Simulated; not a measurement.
# Phonon sideband

A model of a colour centre with displaced harmonic modes; the modes are chosen for illustration and stand for no material. The left panel shows six vibrations and how strongly an electronic transition excites each, the right one the spectrum that follows at 0 K. The transition without any vibration lies at 4.013 eV (dashed).

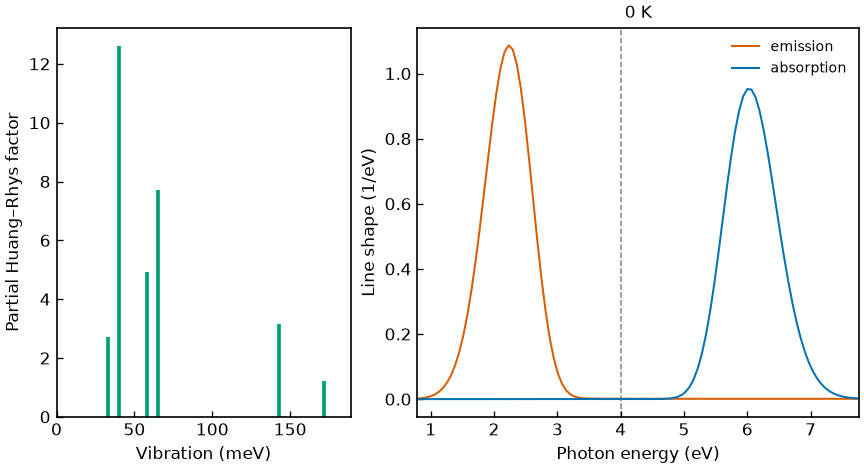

The Huang–Rhys factors add up to 32.30, the mean number of quanta that the transition leaves behind at low temperature. The mode at 40.4 meV carries the largest part of the relaxation energy, which is 2.04 eV in all. At absolute zero the zero-phonon line has a share exp(−32.30) = 9.4 × 10⁻¹⁵ of the line shape, before the factor of the photon energy that emission and absorption add, so the spectrum is all sideband. Emission peaks at 2.230 eV and absorption at 6.000 eV, on either side of the zero-phonon line.

Values given without a source come from calculations.

Measured cost: 18 s on 1 thread of Arm Neoverse N1, shared host (sum-sidebands (post-processing)).
